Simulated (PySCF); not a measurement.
**BP86/6-31G(d) (spherical functions) run of BPH3Br (SMILES PBBr)**

Aim: the vertical singlet–triplet gap of BPH3Br at BP86/6-31G* (spherical functions), from 2 runs. 

Program for the calculation: PySCF 2.14.0.

### 1 The system as given

The species is BPH3Br (6 atoms), meant as a singlet with charge 0. SMILES: `PBBr`. The shape is that of a GFN2-xTB optimisation. This is one conformer, not always the lowest.

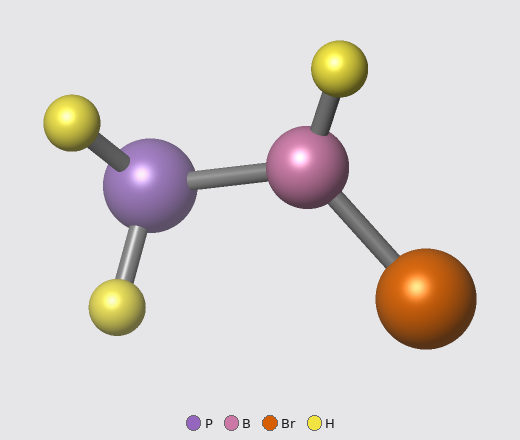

The structure, seen from a chosen angle (phosphorus purple, boron pink, bromine orange, hydrogen yellow).

### 2 A single-point energy at BP86/6-31G(d) (spherical functions)

Contents of calc.py:

```python
from pyscf import gto, dft

system = gto.M(
    atom=[
    ('P', (-1.048140, 0.256160, -0.357290)),
    ('B', (0.444350, -0.389840, 0.561360)),
    ('Br', (1.506080, 0.771510, 1.562750)),
    ('H', (-1.001700, -0.508820, -1.503720)),
    ('H', (-0.543730, 1.412840, -0.914950)),
    ('H', (0.643140, -1.541840, 0.651840)),
],
    verbose=3,
    charge=0,
    basis='6-31g*',
    max_memory=1860,
)

mf = dft.RKS(system)
mf.xc = 'bp86'
mf.conv_tol = 1e-10
mf.grids.level = 7
mf.kernel()
if not mf.converged:
    mf = mf.newton().run(mf.mo_coeff, mf.mo_occ)

e_tot = mf.e_tot
print('E(%s) = %.9f' % ('BP86', e_tot))
```

On the command line:

```bash
$ OMP_NUM_THREADS=1 python calc.py
```

The program printed:

```text
converged SCF energy = -2942.15316772559
E(BP86) = -2942.153167726
```

It took 15 s on 1 thread of Intel Xeon Platinum 8488C (Sapphire Rapids), shared host; peak memory 0.39 GiB.

### 3 The triplet, same level

Contents of calc.py:

```python
from pyscf import gto, dft

system = gto.M(
    atom='''
P     -1.980698     0.484072    -0.675180
B      0.839700    -0.736691     1.060817
Br     2.846079     1.457943     2.953170
H     -1.892939    -0.961530    -2.841619
H     -1.027501     2.669881    -1.729005
H      1.215358    -2.913655     1.231799
''',
    basis='6-31g*',
    charge=0,
    unit='bohr',
    verbose=3,
    spin=2,
    max_memory=1860,
)

mf = dft.UKS(system, xc='bp86')
mf.grids.level = 7
mf.conv_tol = 1e-10
mf.kernel()
if not mf.converged:
    mf = mf.newton().run(mf.mo_coeff, mf.mo_occ)

e_final = mf.e_tot
print('E(%s) = %.9f' % ('BP86', e_final))
```

On the command line:

```bash
$ OMP_NUM_THREADS=1 python calc.py
```

The program printed:

```text
WARN: HOMO -0.137109002248384 >= LUMO -0.280603869920702

WARN: HOMO -0.0341970774862919 >= LUMO -0.182994942098533

WARN: HOMO -0.0939074363938435 >= LUMO -0.21353090929906

WARN: HOMO -0.103360741349936 >= LUMO -0.227783723520898

WARN: HOMO -0.102140763311132 >= LUMO -0.231018046195649

WARN: HOMO -0.10029985212321 >= LUMO -0.228628413254585

WARN: HOMO -0.102152926051672 >= LUMO -0.230251212154579

WARN: HOMO -0.102131761155014 >= LUMO -0.230159063442344

WARN: HOMO -0.102233079087622 >= LUMO -0.230147141554582

WARN: HOMO -0.102271984168008 >= LUMO -0.230155335148294

WARN: HOMO -0.1022634183635 >= LUMO -0.230149170389861

WARN: HOMO -0.102263661870342 >= LUMO -0.230149569878384

WARN: HOMO -0.102264884704156 >= LUMO -0.230149897299426

WARN: HOMO -0.102263916109584 >= LUMO -0.230149583352222

converged SCF energy = -2942.02226015494  <S^2> = 2.0035522  2S+1 = 3.0023672
E(BP86) = -2942.022260155
```

Wall time 30 s (1 thread of Intel Xeon Platinum 8488C (Sapphire Rapids), shared host); peak memory 0.41 GiB.

### 4 Summary of results

Level: BP86/6-31G* (spherical functions).

| quantity | value |
| --- | --- |
| singlet: total energy | -2942.15317 Eh |
| singlet: dipole moment | 1.12 D |
| singlet: HOMO energy | -6.39 eV |
| singlet: LUMO energy | -2.62 eV |
| singlet: HOMO–LUMO gap | 3.77 eV |
| triplet: total energy | -2942.02226 Eh |
| triplet: dipole moment | 2.08 D |
| triplet: HOMO energy (highest over α and β) | -2.78 eV |
| triplet: ⟨S²⟩ | 2.004 |
| vertical energy of the triplet above the singlet | 3.562 eV |

What this shows: At this shape the triplet lies 3.56 eV (344 kJ/mol) above the singlet. Mulliken charges (singlet) run from -0.09 on P1 to +0.07 on H5.
